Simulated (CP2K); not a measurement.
# CH3ClF2Si (SMILES C[Si](F)(F)Cl): PM6

What is the vertical ionisation energy of CH3ClF2Si at PM6? 

The calculation is run with CP2K 2026.2.

2 further runs of the same task are left out: 2 that didn't finish.

**1. The molecule**

CH3ClF2Si: 8 atoms, total charge 0, spin state singlet. As SMILES, `C[Si](F)(F)Cl`. The shape is that of a PBE0-D4/def2-TZVP optimisation.

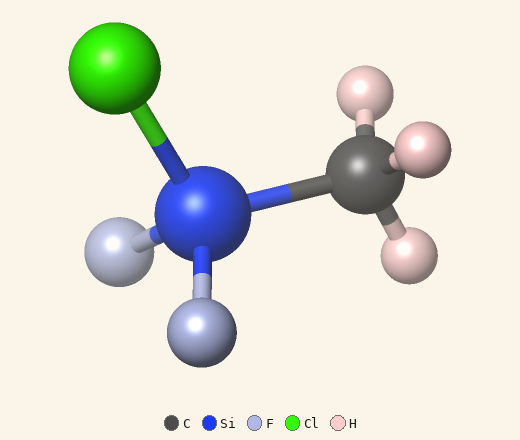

The structure, seen from a chosen angle (carbon dark grey, silicon blue, fluorine light blue, chlorine green, hydrogen pink).

**2. A single-point energy at PM6**

The input, molecule.pdb:

```
HETATM    1 C    MOL A   1      -0.808  -0.299   0.512  1.00  0.00           C
HETATM    2 Si   MOL A   1       0.691   0.151  -0.439  1.00  0.00          SI
HETATM    3 F    MOL A   1       1.987  -0.472   0.219  1.00  0.00           F
HETATM    4 F    MOL A   1       0.616  -0.416  -1.914  1.00  0.00           F
HETATM    5 Cl   MOL A   1       0.963   2.158  -0.561  1.00  0.00          CL
HETATM    6 H    MOL A   1      -0.917  -1.385   0.550  1.00  0.00           H
HETATM    7 H    MOL A   1      -0.740   0.080   1.533  1.00  0.00           H
HETATM    8 H    MOL A   1      -1.699   0.125   0.044  1.00  0.00           H
END
```

The input, calc.inp:

```
&GLOBAL
   PROJECT calc
   RUN_TYPE ENERGY
   PRINT_LEVEL MEDIUM
&END GLOBAL

&FORCE_EVAL
   METHOD QUICKSTEP
   &DFT
      CHARGE 0
      MULTIPLICITY 1
      &QS
         METHOD PM6
         EPS_DEFAULT 1.0E-10
         &SE
            &COULOMB
               CUTOFF [angstrom] 50
               RC_RANGE [angstrom] 0
            &END COULOMB
            &EXCHANGE
               CUTOFF [angstrom] 50
               RC_RANGE [angstrom] 0
            &END EXCHANGE
         &END SE
      &END QS
      &POISSON
         PERIODIC NONE
         POISSON_SOLVER ANALYTIC
      &END POISSON
      &SCF
         SCF_GUESS ATOMIC
         EPS_SCF 1.0E-07
         MAX_SCF 80
         ADDED_MOS 2
         &DIAGONALIZATION
            ALGORITHM STANDARD
         &END DIAGONALIZATION
         &MIXING
            METHOD DIRECT_P_MIXING
            ALPHA 0.4
         &END MIXING
      &END SCF
      &PRINT
         &MOMENTS
            PERIODIC F
            REFERENCE COM
            MAX_MOMENT 1
         &END MOMENTS
         &MO ON
            ENERGIES T
            OCCUPATION_NUMBERS T
            NDIGITS 6
            &EACH
               QS_SCF 0
            &END EACH
            ADD_LAST NUMERIC
         &END MO
         &HIRSHFELD OFF
         &END HIRSHFELD
      &END PRINT
   &END DFT
   &SUBSYS
      &CELL
         ABC [angstrom] 15.7 15.5 15.4
         PERIODIC NONE
      &END CELL
      &TOPOLOGY
         COORD_FILE_NAME molecule.pdb
         COORD_FILE_FORMAT PDB
         CONN_FILE_FORMAT OFF
         &CENTER_COORDINATES
         &END CENTER_COORDINATES
      &END TOPOLOGY
   &END SUBSYS
&END FORCE_EVAL
```

The run is started by

```bash
$ OMP_NUM_THREADS=1 cp2k.psmp -i calc.inp -o calc.out
```

The program printed, cut to the lines that bear on the results:

```text
CP2K| version string:                                       CP2K version 2026.2
[...]
 GLOBAL| Method name                                                        CP2K
[...]
 GLOBAL| Run type                                                         ENERGY
[...]
                             - Atoms:                                          8
[...]
                             - Spherical basis functions:                     33
[...]
 Number of electrons:                                                         32
[...]
     1 P_Mix/Diag. 0.40E+00    0.0     0.78494306       -47.7296389182 -4.77E+01
[...]
    17 DIIS/Diag.  0.50E-07    0.0     0.00000006       -52.8826206214 -2.98E-13
  *** SCF run converged in    17 steps ***
  Core-core repulsion energy [eV]:                           2115.05905900530888
  Core Hamiltonian energy [eV]:                             -2391.50581524103927
  Two-electron integral energy [eV]:                        -2325.12506566801494
  Electronic energy [eV]:                                   -3554.06834807504674
  Total energy [eV]:                                        -1439.00928906973786
  Atomic reference energy [eV]:                              1428.37948172332540
  Heat of formation [kcal/mol]:                              -245.12920017735868
[...]
 SE_DIPOLE| Moment [Debye]          1.87089470       0.22358152      -1.20022606
 SE_DIPOLE| Derivative [a.u.]       0.00000000       0.00000000       0.00000000
 ENERGY| Total FORCE_EVAL ( QS ) energy [hartree]            -52.882620621406723
[...]
```

Wall time 0.22 s (1 thread of Arm Neoverse V2, shared host).

**3. The doublet cation, same level**

molecule.pdb is that of step 2.

The input, run.inp:

```
&GLOBAL
   PROJECT run
   RUN_TYPE ENERGY
   PRINT_LEVEL MEDIUM
&END GLOBAL

&FORCE_EVAL
   METHOD Quickstep
   &DFT
      CHARGE 1
      MULTIPLICITY 2
      LSD T
      &QS
         METHOD PM6
         EPS_DEFAULT 1.0E-10
         &SE
            &COULOMB
               CUTOFF [angstrom] 50
               RC_RANGE [angstrom] 0
            &END COULOMB
            &EXCHANGE
               CUTOFF [angstrom] 50
               RC_RANGE [angstrom] 0
            &END EXCHANGE
         &END SE
      &END QS
      &POISSON
         PERIODIC NONE
         POISSON_SOLVER ANALYTIC
      &END POISSON
      &SCF
         SCF_GUESS ATOMIC
         EPS_SCF 1.0E-07
         MAX_SCF 80
         ADDED_MOS 2
         &DIAGONALIZATION
            ALGORITHM STANDARD
         &END DIAGONALIZATION
         &MIXING
            METHOD DIRECT_P_MIXING
            ALPHA 0.4
         &END MIXING
      &END SCF
      # extra output
      &PRINT
         &MOMENTS
            PERIODIC F
            REFERENCE COM
            MAX_MOMENT 1
         &END MOMENTS
         &MO ON
            ENERGIES T
            OCCUPATION_NUMBERS T
            NDIGITS 6
            &EACH
               QS_SCF 0
            &END EACH
            ADD_LAST NUMERIC
         &END MO
         &HIRSHFELD OFF
         &END HIRSHFELD
      &END PRINT
   &END DFT
   # structure
   &SUBSYS
      &CELL
         ABC 15.7 15.5 15.4
         PERIODIC NONE
      &END CELL
      &TOPOLOGY
         COORD_FILE_NAME molecule.pdb
         COORD_FILE_FORMAT PDB
         CONN_FILE_FORMAT OFF
         &CENTER_COORDINATES
         &END CENTER_COORDINATES
      &END TOPOLOGY
   &END SUBSYS
&END FORCE_EVAL
```

The run is started by

```bash
$ OMP_NUM_THREADS=1 cp2k.psmp run.inp > run.out
```

The program printed, cut to the lines that bear on the results:

```text
CP2K| version string:                                       CP2K version 2026.2
[...]
 GLOBAL| Method name                                                        CP2K
[...]
 GLOBAL| Run type                                                         ENERGY
[...]
                             - Atoms:                                          8
[...]
                             - Spherical basis functions:                     33
[...]
 Number of electrons:                                                         16
[...]
     1 P_Mix/Diag. 0.40E+00    0.0     0.46362608       -47.7746104852 -4.78E+01
[...]
    60 DIIS/Diag.  0.63E-07    0.0     0.00000010       -52.4717774784 -6.39E-14
  *** SCF run converged in    60 steps ***
  Core-core repulsion energy [eV]:                           2115.05905900530888
  Core Hamiltonian energy [eV]:                             -2353.76601181402384
  Two-electron integral energy [eV]:                        -2378.24545158271394
  Electronic energy [eV]:                                   -3542.88873760538081
  Total energy [eV]:                                        -1427.82967860007170
  Atomic reference energy [eV]:                              1428.37948172332540
  Heat of formation [kcal/mol]:                                12.67876222645445
[...]
 SE_DIPOLE| Moment [Debye]          5.77967803       1.60866219      -3.67475945
 SE_DIPOLE| Derivative [a.u.]       0.00000000       0.00000000       0.00000000
 ENERGY| Total FORCE_EVAL ( QS ) energy [hartree]            -52.471777478382499
[...]
```

It took 0.34 s on 1 thread of Arm Neoverse V2, shared host.

**4. What came out**

At PM6:

| quantity | value |
| --- | --- |
| singlet CH3ClF2Si: total energy | -52.88262 Eh |
| singlet CH3ClF2Si: dipole moment | 2.23 D |
| singlet CH3ClF2Si: HOMO energy | -11.46 eV |
| singlet CH3ClF2Si: LUMO energy | 0.16 eV |
| singlet CH3ClF2Si: HOMO–LUMO gap | 11.62 eV |
| singlet CH3ClF2Si: heat of formation | -245.1 kcal/mol |
| doublet cation: total energy | -52.47178 Eh |
| doublet cation: HOMO energy (highest over α and β) | -16.49 eV |
| doublet cation: LUMO energy (lowest over α and β) | -10.85 eV |
| doublet cation: heat of formation | 12.7 kcal/mol |
| vertical ionisation energy (to the doublet cation) | 11.180 eV |

In words: The vertical ionisation energy comes to 11.18 eV (258 kcal/mol).
